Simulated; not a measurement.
# InGa5As6: a trial structure relaxed

The task: take a trial cell of InGa5As6 to zero force and stress.

Program: an electronic-structure code. Level of theory: DFT PBE, scalar-relativistic, plane waves, PAW. These are calculated values, not measurements.

## 1. The system as given

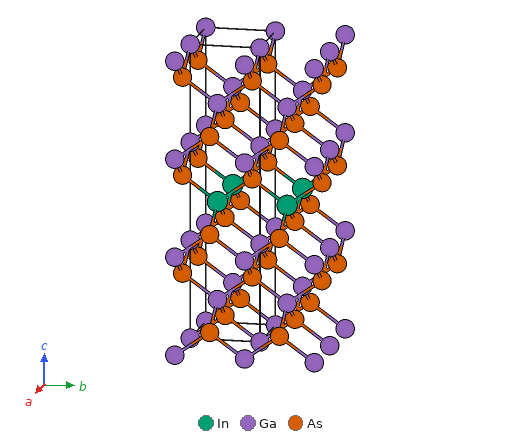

Start, viewed slightly off an axis; indium teal, gallium purple, arsenic orange. 2×2×1 cells are drawn. Atoms on the faces are drawn again on the opposite ones.

Structure file:

```cif
data_structure
_symmetry_space_group_name_H-M 'P 1'
_symmetry_Int_Tables_number 1
_cell_length_a 3.9500
_cell_length_b 3.9500
_cell_length_c 16.7585
_cell_angle_alpha 90.000
_cell_angle_beta 90.000
_cell_angle_gamma 90.000
_cell_volume 261.48
loop_
_atom_site_label
_atom_site_type_symbol
_atom_site_fract_x
_atom_site_fract_y
_atom_site_fract_z
_atom_site_occupancy
In1 In 0.50000 0.50000 0.50000 1
Ga1 Ga 0.00000 0.00000 0.00000 1
Ga2 Ga 0.50000 0.50000 0.16667 1
Ga3 Ga 0.00000 0.00000 0.33333 1
Ga4 Ga 0.00000 0.00000 0.66667 1
Ga5 Ga 0.50000 0.50000 0.83333 1
As1 As 0.50000 0.00000 0.25000 1
As2 As 0.00000 0.50000 0.41667 1
As3 As 0.50000 0.00000 0.58333 1
As4 As 0.00000 0.50000 0.75000 1
As5 As 0.50000 0.00000 0.91667 1
As6 As 0.00000 0.50000 0.08333 1
```

The start is an ordering of an alloy on its end members' structure types: elements ordered on the sites of the GaAs type, Ga/In on Ga (P-4m2, No. 115).

## 2. Probe: one point on a coarse mesh

Contents of input.yaml:

```yaml
crystal:
  lattice:
    - [3.9500081, 0.0, 0.0]
    - [0.0, 3.9500081, 0.0]
    - [0.0, 0.0, 16.75846508]
  atoms:
    - { symbol: In, position: [0.5, 0.5, 0.5] }
    - { symbol: Ga, position: [0.0, 0.0, 0.0] }
    - { symbol: Ga, position: [0.5, 0.5, 0.16666667] }
    - { symbol: Ga, position: [0.0, 0.0, 0.33333333] }
    - { symbol: Ga, position: [0.0, 0.0, 0.66666667] }
    - { symbol: Ga, position: [0.5, 0.5, 0.83333333] }
    - { symbol: As, position: [0.5, 0.0, 0.25] }
    - { symbol: As, position: [0.0, 0.5, 0.41666667] }
    - { symbol: As, position: [0.5, 0.0, 0.58333333] }
    - { symbol: As, position: [0.0, 0.5, 0.75] }
    - { symbol: As, position: [0.5, 0.0, 0.91666667] }
    - { symbol: As, position: [0.0, 0.5, 0.08333333] }
basis:
  ecutwfc: 420
kpoints:
  mp_grid: { grid: [4, 4, 1] }
hamiltonian:
  xc: pbe
scf:
  occupations: { method: gaussian, width: 0.1 }
  lower_state_search: "off"
output:
  forces: true
  stress: true
  eigenvalues: true
```

On the command line:

```
dft run input.yaml --threads 1 --pin off --max-ram 2560MiB --backend cpu --events-out ev --progress --plain --runs-dir out
```

Log, cut to the lines that bear on the results:

```text
[...]
SCF converged after 7 iterations
Free energy (F): -53651.953303 eV
[...]
E sigma→0 (E₀):  -53651.953303 eV
Fermi energy:    9.576466 eV
[...]
--- Forces (eV/Å), atoms counted from 1 ---
  atom   1  In     0.00000000     0.00000000     0.00000000
  atom   2  Ga    -0.00000000     0.00000000     0.00000000
  atom   3  Ga    -0.00000000     0.00000000     0.00117772
  atom   4  Ga    -0.00000000     0.00000000    -0.10099118
  atom   5  Ga     0.00000000     0.00000000     0.10099118
  atom   6  Ga    -0.00000000     0.00000000    -0.00117772
  atom   7  As     0.00000000     0.00000000    -0.00301207
  atom   8  As    -0.00000000     0.00000000    -2.12115753
[...]
--- Stress (GPa, compression-positive) ---
       10.788682       0.000000      -0.000000
        0.000000      10.788682       0.000000
       -0.000000       0.000000       9.515254
  P = ⅓ Tr σ = 10.3642 GPa (103.642 kbar)
--- Band table (eV; the first three rows and the last of 6) ---
[...]
```

Run time: 24 s. Hardware: 1 thread of Intel Xeon at 2.50GHz (Skylake/Cascade Lake), shared host; peak memory 0.57 GiB.

Read-out: pressure 10.4 GPa, largest force 2.12 eV/Å, gap on this mesh 0.79 eV. A cheap, loose relaxation comes first.

(Part 1 of 3 ends here.)
